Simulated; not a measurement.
Run report: SnH4ClOF, molecular dynamics (part 1 of 4)

The run: molecular dynamics of SnH4ClOF. Method and program: RHF/def2-SVP.

It belongs to a series of runs on one base structure; here: dynamics from the highest image of the converged band.

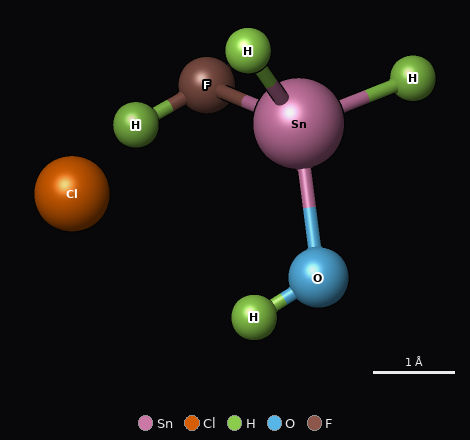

Figure 1. The structure as given in the input (ball-and-stick view, seen at a tilt). Sticks mark near contacts.

Input:
```yaml
crystal:
  periodic: [false, false, false]
  atoms:
    - { symbol: Sn, position_ang: [0.242666, 0.116137, -0.299605] }
    - { symbol: Cl, position_ang: [-1.044671, 0.844051, 2.261443] }
    - { symbol: H, position_ang: [1.505611, 0.344065, -1.402756] }
    - { symbol: O, position_ang: [-1.203362, 1.2084, -0.972406] }
    - { symbol: H, position_ang: [-1.875919, 1.414165, -0.336286] }
    - { symbol: H, position_ang: [-0.026069, -1.447572, 0.259183] }
    - { symbol: F, position_ang: [1.325706, 1.156689, 1.220726] }
    - { symbol: H, position_ang: [0.505339, 1.196365, 1.894901] }
basis:
  gaussian: { orbitals: def2-SVP }
hamiltonian:
  xc: hf
md:
  timestep: 0.5
  n_steps: 200
  ensemble: nve
  temperature: 300.0
  initial_velocities: maxwell_boltzmann
  seed: 8451
```

Launched with:
```bash
dft run input.yaml --threads 1 --pin off --max-ram 2048MiB --backend cpu --events-out ev --progress --plain --runs-dir out
```

What the program printed:
```
Engine: dft, x86_64-unknown-linux-gnu
Functional definition: HF
  exchange = exact_x
  correlation = 0
1039 factors; integrals over basis functions are off by at most 3.9e-4 eV
mean field evaluation 1: about -23104.0696 eV, gradient 4.1e1 eV
mean field evaluation 2: about -23104.1745 eV, gradient 4.1e1 eV
mean field evaluation 4: about -23107.5608 eV, gradient 2.7e0 eV
mean field evaluation 8: about -23107.5973 eV, gradient 9.7e-2 eV
mean field -23107.59734092 eV, -849.1885393870 hartree, gradient 3.9e-5 eV, S^2 0.000000; 0 other end points of the search recorded, 0 dependent functions left out
the calculation of the forces begins
reference -23107.59734092 eV, -849.1885393870 hartree; 30, 30 occupied and 62, 62 virtual orbitals, 1039 factors
md step     0: t =     0.00 fs  T =   300.0 K  F+E_penalty+E_count = -23107.59734092 eV  E_kin = 0.232668 eV  conserved = -23107.36467293 eV  (36 SCF iters)
these checks for a lower state are left out or cut short: starts, cluster_reference, orbital_swaps, neighbouring_geometries, increment
1039 factors; integrals over basis functions are off by at most 3.9e-4 eV
mean field evaluation 16: about -23107.5909 eV, gradient 9.8e-4 eV
mean field -23107.59089208 eV, -849.1883023962 hartree, gradient 8.3e-6 eV, S^2 0.000000; 0 other end points of the search recorded, 0 dependent functions left out
the calculation of the forces begins
reference -23107.59089208 eV, -849.1883023962 hartree; 30, 30 occupied and 62, 62 virtual orbitals, 1039 factors
md step     1: t =     0.50 fs  T =   291.8 K  F+E_penalty+E_count = -23107.59089208 eV  E_kin = 0.226302 eV  conserved = -23107.36459050 eV  (40 SCF iters)
[... from here on the SCF iterations and repeated set-up lines of each step are left out, up to the last step ...]
md step     2: t =     1.00 fs  T =   269.5 K  F+E_penalty+E_count = -23107.57330692 eV  E_kin = 0.209004 eV  conserved = -23107.36430270 eV  (40 SCF iters)
md step     3: t =     1.50 fs  T =   238.8 K  F+E_penalty+E_count = -23107.54917437 eV  E_kin = 0.185237 eV  conserved = -23107.36393708 eV  (39 SCF iters)
md step     4: t =     2.00 fs  T =   207.1 K  F+E_penalty+E_count = -23107.52425835 eV  E_kin = 0.160606 eV  conserved = -23107.36365268 eV  (39 SCF iters)
md step     5: t =     2.50 fs  T =   179.9 K  F+E_penalty+E_count = -23107.50308773 eV  E_kin = 0.139559 eV  conserved = -23107.36352895 eV  (39 SCF iters)
md step     6: t =     3.00 fs  T =   160.2 K  F+E_penalty+E_count = -23107.48773411 eV  E_kin = 0.124207 eV  conserved = -23107.36352703 eV  (40 SCF iters)
md step     7: t =     3.50 fs  T =   148.0 K  F+E_penalty+E_count = -23107.47833738 eV  E_kin = 0.114779 eV  conserved = -23107.36355886 eV  (40 SCF iters)
md step     8: t =     4.00 fs  T =   142.9 K  F+E_penalty+E_count = -23107.47441548 eV  E_kin = 0.110842 eV  conserved = -23107.36357324 eV  (40 SCF iters)
md step     9: t =     4.50 fs  T =   144.5 K  F+E_penalty+E_count = -23107.47568216 eV  E_kin = 0.112103 eV  conserved = -23107.36357885 eV  (40 SCF iters)
md step    10: t =     5.00 fs  T =   152.6 K  F+E_penalty+E_count = -23107.48196838 eV  E_kin = 0.118356 eV  conserved = -23107.36361225 eV  (40 SCF iters)
md step    11: t =     5.50 fs  T =   166.3 K  F+E_penalty+E_count = -23107.49267706 eV  E_kin = 0.128977 eV  conserved = -23107.36369977 eV  (41 SCF iters)
md step    12: t =     6.00 fs  T =   183.7 K  F+E_penalty+E_count = -23107.50633845 eV  E_kin = 0.142494 eV  conserved = -23107.36384457 eV  (40 SCF iters)
md step    13: t =     6.50 fs  T =   201.8 K  F+E_penalty+E_count = -23107.52053839 eV  E_kin = 0.156513 eV  conserved = -23107.36402577 eV  (40 SCF iters)
md step    14: t =     7.00 fs  T =   216.7 K  F+E_penalty+E_count = -23107.53226902 eV  E_kin = 0.168071 eV  conserved = -23107.36419812 eV  (40 SCF iters)
md step    15: t =     7.50 fs  T =   224.9 K  F+E_penalty+E_count = -23107.53868649 eV  E_kin = 0.174390 eV  conserved = -23107.36429677 eV  (40 SCF iters)
md step    16: t =     8.00 fs  T =   224.3 K  F+E_penalty+E_count = -23107.53818227 eV  E_kin = 0.173929 eV  conserved = -23107.36425350 eV  (40 SCF iters)
md step    17: t =     8.50 fs  T =   215.9 K  F+E_penalty+E_count = -23107.53144965 eV  E_kin = 0.167410 eV  conserved = -23107.36403996 eV  (39 SCF iters)
md step    18: t =     9.00 fs  T =   203.9 K  F+E_penalty+E_count = -23107.52187417 eV  E_kin = 0.158159 eV  conserved = -23107.36371468 eV  (61 SCF iters)
md step    19: t =     9.50 fs  T =   194.9 K  F+E_penalty+E_count = -23107.51456171 eV  E_kin = 0.151135 eV  conserved = -23107.36342626 eV  (39 SCF iters)
md step    20: t =    10.00 fs  T =   194.3 K  F+E_penalty+E_count = -23107.51405620 eV  E_kin = 0.150728 eV  conserved = -23107.36332773 eV  (40 SCF iters)
md step    21: t =    10.50 fs  T =   204.5 K  F+E_penalty+E_count = -23107.52204482 eV  E_kin = 0.158586 eV  conserved = -23107.36345914 eV  (38 SCF iters)
md step    22: t =    11.00 fs  T =   223.1 K  F+E_penalty+E_count = -23107.53676359 eV  E_kin = 0.173050 eV  conserved = -23107.36371325 eV  (39 SCF iters)
md step    23: t =    11.50 fs  T =   245.8 K  F+E_penalty+E_count = -23107.55458584 eV  E_kin = 0.190662 eV  conserved = -23107.36392415 eV  (39 SCF iters)
md step    24: t =    12.00 fs  T =   268.9 K  F+E_penalty+E_count = -23107.57251439 eV  E_kin = 0.208530 eV  conserved = -23107.36398429 eV  (39 SCF iters)
md step    25: t =    12.50 fs  T =   291.3 K  F+E_penalty+E_count = -23107.58983844 eV  E_kin = 0.225947 eV  conserved = -23107.36389099 eV  (39 SCF iters)
md step    26: t =    13.00 fs  T =   315.2 K  F+E_penalty+E_count = -23107.60819556 eV  E_kin = 0.244475 eV  conserved = -23107.36372080 eV  (38 SCF iters)
md step    27: t =    13.50 fs  T =   344.0 K  F+E_penalty+E_count = -23107.63038368 eV  E_kin = 0.266804 eV  conserved = -23107.36357997 eV  (39 SCF iters)
md step    28: t =    14.00 fs  T =   380.5 K  F+E_penalty+E_count = -23107.65867750 eV  E_kin = 0.295112 eV  conserved = -23107.36356528 eV  (39 SCF iters)
md step    29: t =    14.50 fs  T =   425.0 K  F+E_penalty+E_count = -23107.69330910 eV  E_kin = 0.329577 eV  conserved = -23107.36373221 eV  (39 SCF iters)
md step    30: t =    15.00 fs  T =   474.0 K  F+E_penalty+E_count = -23107.73164815 eV  E_kin = 0.367584 eV  conserved = -23107.36406452 eV  (39 SCF iters)
md step    31: t =    15.50 fs  T =   521.0 K  F+E_penalty+E_count = -23107.76853279 eV  E_kin = 0.404073 eV  conserved = -23107.36445957 eV  (39 SCF iters)
md step    32: t =    16.00 fs  T =   558.5 K  F+E_penalty+E_count = -23107.79791564 eV  E_kin = 0.433159 eV  conserved = -23107.36475625 eV  (39 SCF iters)
md step    33: t =    16.50 fs  T =   580.9 K  F+E_penalty+E_count = -23107.81534411 eV  E_kin = 0.450531 eV  conserved = -23107.36481360 eV  (39 SCF iters)
md step    34: t =    17.00 fs  T =   587.3 K  F+E_penalty+E_count = -23107.82006164 eV  E_kin = 0.455458 eV  conserved = -23107.36460356 eV  (37 SCF iters)
md step    35: t =    17.50 fs  T =   581.7 K  F+E_penalty+E_count = -23107.81536675 eV  E_kin = 0.451121 eV  conserved = -23107.36424585 eV  (37 SCF iters)
md step    36: t =    18.00 fs  T =   571.1 K  F+E_penalty+E_count = -23107.80686404 eV  E_kin = 0.442902 eV  conserved = -23107.36396218 eV  (38 SCF iters)
md step    37: t =    18.50 fs  T =   562.0 K  F+E_penalty+E_count = -23107.79960702 eV  E_kin = 0.435833 eV  conserved = -23107.36377444 eV  (38 SCF iters)
md step    38: t =    19.00 fs  T =   558.3 K  F+E_penalty+E_count = -23107.79673312 eV  E_kin = 0.433030 eV  conserved = -23107.36370330 eV  (37 SCF iters)
md step    39: t =    19.50 fs  T =   562.0 K  F+E_penalty+E_count = -23107.79955758 eV  E_kin = 0.435891 eV  conserved = -23107.36366684 eV  (38 SCF iters)
md step    40: t =    20.00 fs  T =   574.0 K  F+E_penalty+E_count = -23107.80878948 eV  E_kin = 0.445168 eV  conserved = -23107.36362119 eV  (39 SCF iters)
md step    41: t =    20.50 fs  T =   595.2 K  F+E_penalty+E_count = -23107.82519332 eV  E_kin = 0.461602 eV  conserved = -23107.36359096 eV  (39 SCF iters)
md step    42: t =    21.00 fs  T =   626.1 K  F+E_penalty+E_count = -23107.84923053 eV  E_kin = 0.485594 eV  conserved = -23107.36363673 eV  (39 SCF iters)
md step    43: t =    21.50 fs  T =   665.7 K  F+E_penalty+E_count = -23107.88018084 eV  E_kin = 0.516324 eV  conserved = -23107.36385665 eV  (38 SCF iters)
md step    44: t =    22.00 fs  T =   710.4 K  F+E_penalty+E_count = -23107.91515033 eV  E_kin = 0.550981 eV  conserved = -23107.36416932 eV  (38 SCF iters)
md step    45: t =    22.50 fs  T =   753.8 K  F+E_penalty+E_count = -23107.94916794 eV  E_kin = 0.584587 eV  conserved = -23107.36458125 eV  (38 SCF iters)
md step    46: t =    23.00 fs  T =   787.4 K  F+E_penalty+E_count = -23107.97569631 eV  E_kin = 0.610706 eV  conserved = -23107.36499059 eV  (38 SCF iters)
md step    47: t =    23.50 fs  T =   803.5 K  F+E_penalty+E_count = -23107.98836574 eV  E_kin = 0.623125 eV  conserved = -23107.36524047 eV  (39 SCF iters)
md step    48: t =    24.00 fs  T =   797.2 K  F+E_penalty+E_count = -23107.98345591 eV  E_kin = 0.618285 eV  conserved = -23107.36517057 eV  (38 SCF iters)
md step    49: t =    24.50 fs  T =   770.5 K  F+E_penalty+E_count = -23107.96231547 eV  E_kin = 0.597598 eV  conserved = -23107.36471744 eV  (39 SCF iters)
md step    50: t =    25.00 fs  T =   732.6 K  F+E_penalty+E_count = -23107.93218521 eV  E_kin = 0.568173 eV  conserved = -23107.36401231 eV  (61 SCF iters)
md step    51: t =    25.50 fs  T =   697.1 K  F+E_penalty+E_count = -23107.90404122 eV  E_kin = 0.540671 eV  conserved = -23107.36336974 eV  (38 SCF iters)
md step    52: t =    26.00 fs  T =   676.5 K  F+E_penalty+E_count = -23107.88778169 eV  E_kin = 0.524674 eV  conserved = -23107.36310733 eV  (37 SCF iters)
md step    53: t =    26.50 fs  T =   675.8 K  F+E_penalty+E_count = -23107.88747591 eV  E_kin = 0.524156 eV  conserved = -23107.36331969 eV  (37 SCF iters)
md step    54: t =    27.00 fs  T =   691.3 K  F+E_penalty+E_count = -23107.89995094 eV  E_kin = 0.536131 eV  conserved = -23107.36382010 eV  (39 SCF iters)
md step    55: t =    27.50 fs  T =   713.4 K  F+E_penalty+E_count = -23107.91755355 eV  E_kin = 0.553253 eV  conserved = -23107.36430071 eV  (39 SCF iters)
md step    56: t =    28.00 fs  T =   732.7 K  F+E_penalty+E_count = -23107.93278152 eV  E_kin = 0.568238 eV  conserved = -23107.36454364 eV  (39 SCF iters)
md step    57: t =    28.50 fs  T =   744.2 K  F+E_penalty+E_count = -23107.94166417 eV  E_kin = 0.577150 eV  conserved = -23107.36451392 eV  (39 SCF iters)
md step    58: t =    29.00 fs  T =   748.0 K  F+E_penalty+E_count = -23107.94441547 eV  E_kin = 0.580097 eV  conserved = -23107.36431850 eV  (39 SCF iters)
md step    59: t =    29.50 fs  T =   747.6 K  F+E_penalty+E_count = -23107.94388716 eV  E_kin = 0.579778 eV  conserved = -23107.36410914 eV  (38 SCF iters)
md step    60: t =    30.00 fs  T =   746.9 K  F+E_penalty+E_count = -23107.94325105 eV  E_kin = 0.579247 eV  conserved = -23107.36400372 eV  (39 SCF iters)
md step    61: t =    30.50 fs  T =   748.0 K  F+E_penalty+E_count = -23107.94416094 eV  E_kin = 0.580117 eV  conserved = -23107.36404437 eV  (39 SCF iters)
md step    62: t =    31.00 fs  T =   750.3 K  F+E_penalty+E_count = -23107.94607907 eV  E_kin = 0.581888 eV  conserved = -23107.36419128 eV  (39 SCF iters)
md step    63: t =    31.50 fs  T =   751.1 K  F+E_penalty+E_count = -23107.94688596 eV  E_kin = 0.582540 eV  conserved = -23107.36434589 eV  (39 SCF iters)
md step    64: t =    32.00 fs  T =   747.8 K  F+E_penalty+E_count = -23107.94437943 eV  E_kin = 0.579972 eV  conserved = -23107.36440768 eV  (38 SCF iters)
md step    65: t =    32.50 fs  T =   739.4 K  F+E_penalty+E_count = -23107.93776358 eV  E_kin = 0.573415 eV  conserved = -23107.36434865 eV  (38 SCF iters)
md step    66: t =    33.00 fs  T =   726.9 K  F+E_penalty+E_count = -23107.92802415 eV  E_kin = 0.563776 eV  conserved = -23107.36424851 eV  (38 SCF iters)
md step    67: t =    33.50 fs  T =   712.4 K  F+E_penalty+E_count = -23107.91673133 eV  E_kin = 0.552501 eV  conserved = -23107.36423055 eV  (38 SCF iters)
md step    68: t =    34.00 fs  T =   696.2 K  F+E_penalty+E_count = -23107.90426777 eV  E_kin = 0.539939 eV  conserved = -23107.36432876 eV  (37 SCF iters)
md step    69: t =    34.50 fs  T =   676.9 K  F+E_penalty+E_count = -23107.88940194 eV  E_kin = 0.524979 eV  conserved = -23107.36442270 eV  (38 SCF iters)
md step    70: t =    35.00 fs  T =   653.4 K  F+E_penalty+E_count = -23107.87107276 eV  E_kin = 0.506736 eV  conserved = -23107.36433657 eV  (38 SCF iters)
md step    71: t =    35.50 fs  T =   627.9 K  F+E_penalty+E_count = -23107.85094781 eV  E_kin = 0.486940 eV  conserved = -23107.36400795 eV  (38 SCF iters)
md step    72: t =    36.00 fs  T =   606.9 K  F+E_penalty+E_count = -23107.83429002 eV  E_kin = 0.470722 eV  conserved = -23107.36356803 eV  (38 SCF iters)
md step    73: t =    36.50 fs  T =   599.2 K  F+E_penalty+E_count = -23107.82795030 eV  E_kin = 0.464684 eV  conserved = -23107.36326671 eV  (37 SCF iters)
md step    74: t =    37.00 fs  T =   610.2 K  F+E_penalty+E_count = -23107.83658592 eV  E_kin = 0.473280 eV  conserved = -23107.36330621 eV  (38 SCF iters)
md step    75: t =    37.50 fs  T =   639.4 K  F+E_penalty+E_count = -23107.85957420 eV  E_kin = 0.495864 eV  conserved = -23107.36371033 eV  (38 SCF iters)
md step    76: t =    38.00 fs  T =   678.6 K  F+E_penalty+E_count = -23107.89059652 eV  E_kin = 0.526279 eV  conserved = -23107.36431729 eV  (37 SCF iters)
md step    77: t =    38.50 fs  T =   715.8 K  F+E_penalty+E_count = -23107.92004568 eV  E_kin = 0.555151 eV  conserved = -23107.36489466 eV  (38 SCF iters)
md step    78: t =    39.00 fs  T =   739.4 K  F+E_penalty+E_count = -23107.93870478 eV  E_kin = 0.573485 eV  conserved = -23107.36522026 eV  (38 SCF iters)
md step    79: t =    39.50 fs  T =   742.5 K  F+E_penalty+E_count = -23107.94106635 eV  E_kin = 0.575871 eV  conserved = -23107.36519542 eV  (37 SCF iters)
md step    80: t =    40.00 fs  T =   725.0 K  F+E_penalty+E_count = -23107.92707822 eV  E_kin = 0.562248 eV  conserved = -23107.36483036 eV  (38 SCF iters)
md step    81: t =    40.50 fs  T =   693.4 K  F+E_penalty+E_count = -23107.90206276 eV  E_kin = 0.537809 eV  conserved = -23107.36425381 eV  (38 SCF iters)
md step    82: t =    41.00 fs  T =   658.9 K  F+E_penalty+E_count = -23107.87471922 eV  E_kin = 0.511034 eV  conserved = -23107.36368524 eV  (38 SCF iters)
md step    83: t =    41.50 fs  T =   632.3 K  F+E_penalty+E_count = -23107.85373554 eV  E_kin = 0.490397 eV  conserved = -23107.36333852 eV  (61 SCF iters)
md step    84: t =    42.00 fs  T =   620.5 K  F+E_penalty+E_count = -23107.84450421 eV  E_kin = 0.481202 eV  conserved = -23107.36330177 eV  (38 SCF iters)
md step    85: t =    42.50 fs  T =   624.4 K  F+E_penalty+E_count = -23107.84773617 eV  E_kin = 0.484238 eV  conserved = -23107.36349770 eV  (37 SCF iters)
md step    86: t =    43.00 fs  T =   640.5 K  F+E_penalty+E_count = -23107.86053373 eV  E_kin = 0.496762 eV  conserved = -23107.36377222 eV  (37 SCF iters)
md step    87: t =    43.50 fs  T =   663.6 K  F+E_penalty+E_count = -23107.87868408 eV  E_kin = 0.514674 eV  conserved = -23107.36400985 eV  (39 SCF iters)
md step    88: t =    44.00 fs  T =   688.9 K  F+E_penalty+E_count = -23107.89847485 eV  E_kin = 0.534300 eV  conserved = -23107.36417504 eV  (39 SCF iters)
md step    89: t =    44.50 fs  T =   713.1 K  F+E_penalty+E_count = -23107.91735713 eV  E_kin = 0.553082 eV  conserved = -23107.36427499 eV  (39 SCF iters)
md step    90: t =    45.00 fs  T =   734.4 K  F+E_penalty+E_count = -23107.93391308 eV  E_kin = 0.569601 eV  conserved = -23107.36431231 eV  (39 SCF iters)
md step    91: t =    45.50 fs  T =   752.4 K  F+E_penalty+E_count = -23107.94779768 eV  E_kin = 0.583520 eV  conserved = -23107.36427803 eV  (39 SCF iters)
md step    92: t =    46.00 fs  T =   768.0 K  F+E_penalty+E_count = -23107.95979085 eV  E_kin = 0.595609 eV  conserved = -23107.36418198 eV  (39 SCF iters)
md step    93: t =    46.50 fs  T =   783.3 K  F+E_penalty+E_count = -23107.97155033 eV  E_kin = 0.607466 eV  conserved = -23107.36408405 eV  (39 SCF iters)
md step    94: t =    47.00 fs  T =   800.2 K  F+E_penalty+E_count = -23107.98467850 eV  E_kin = 0.620605 eV  conserved = -23107.36407314 eV  (38 SCF iters)
md step    95: t =    47.50 fs  T =   819.1 K  F+E_penalty+E_count = -23107.99940704 eV  E_kin = 0.635245 eV  conserved = -23107.36416168 eV  (40 SCF iters)
md step    96: t =    48.00 fs  T =   837.8 K  F+E_penalty+E_count = -23108.01412436 eV  E_kin = 0.649765 eV  conserved = -23107.36435948 eV  (40 SCF iters)
md step    97: t =    48.50 fs  T =   852.9 K  F+E_penalty+E_count = -23108.02597692 eV  E_kin = 0.661453 eV  conserved = -23107.36452376 eV  (40 SCF iters)
md step    98: t =    49.00 fs  T =   861.3 K  F+E_penalty+E_count = -23108.03256307 eV  E_kin = 0.667975 eV  conserved = -23107.36458767 eV  (40 SCF iters)
md step    99: t =    49.50 fs  T =   861.7 K  F+E_penalty+E_count = -23108.03286157 eV  E_kin = 0.668299 eV  conserved = -23107.36456286 eV  (40 SCF iters)
md step   100: t =    50.00 fs  T =   854.4 K  F+E_penalty+E_count = -23108.02712800 eV  E_kin = 0.662652 eV  conserved = -23107.36447630 eV  (39 SCF iters)
md step   101: t =    50.50 fs  T =   841.0 K  F+E_penalty+E_count = -23108.01658591 eV  E_kin = 0.652271 eV  conserved = -23107.36431492 eV  (39 SCF iters)
md step   102: t =    51.00 fs  T =   824.7 K  F+E_penalty+E_count = -23108.00364221 eV  E_kin = 0.639582 eV  conserved = -23107.36406055 eV  (40 SCF iters)
md step   103: t =    51.50 fs  T =   810.3 K  F+E_penalty+E_count = -23107.99214964 eV  E_kin = 0.628399 eV  conserved = -23107.36375061 eV  (39 SCF iters)
md step   104: t =    52.00 fs  T =   803.8 K  F+E_penalty+E_count = -23107.98684027 eV  E_kin = 0.623358 eV  conserved = -23107.36348256 eV  (39 SCF iters)
md step   105: t =    52.50 fs  T =   810.3 K  F+E_penalty+E_count = -23107.99183714 eV  E_kin = 0.628474 eV  conserved = -23107.36336358 eV  (40 SCF iters)
md step   106: t =    53.00 fs  T =   832.3 K  F+E_penalty+E_count = -23108.00896686 eV  E_kin = 0.645507 eV  conserved = -23107.36346015 eV  (41 SCF iters)
md step   107: t =    53.50 fs  T =   867.6 K  F+E_penalty+E_count = -23108.03666353 eV  E_kin = 0.672886 eV  conserved = -23107.36377721 eV  (40 SCF iters)
md step   108: t =    54.00 fs  T =   909.8 K  F+E_penalty+E_count = -23108.06984932 eV  E_kin = 0.705591 eV  conserved = -23107.36425846 eV  (39 SCF iters)
md step   109: t =    54.50 fs  T =   949.0 K  F+E_penalty+E_count = -23108.10083509 eV  E_kin = 0.736044 eV  conserved = -23107.36479143 eV  (39 SCF iters)
```

Time and hardware: the run behind this (8 atoms in its input) took 5.3 min on one thread of Intel Xeon 6975P-C (Granite Rapids), with a peak memory of 0.2 GiB. The host was shared, and the program was a development build.
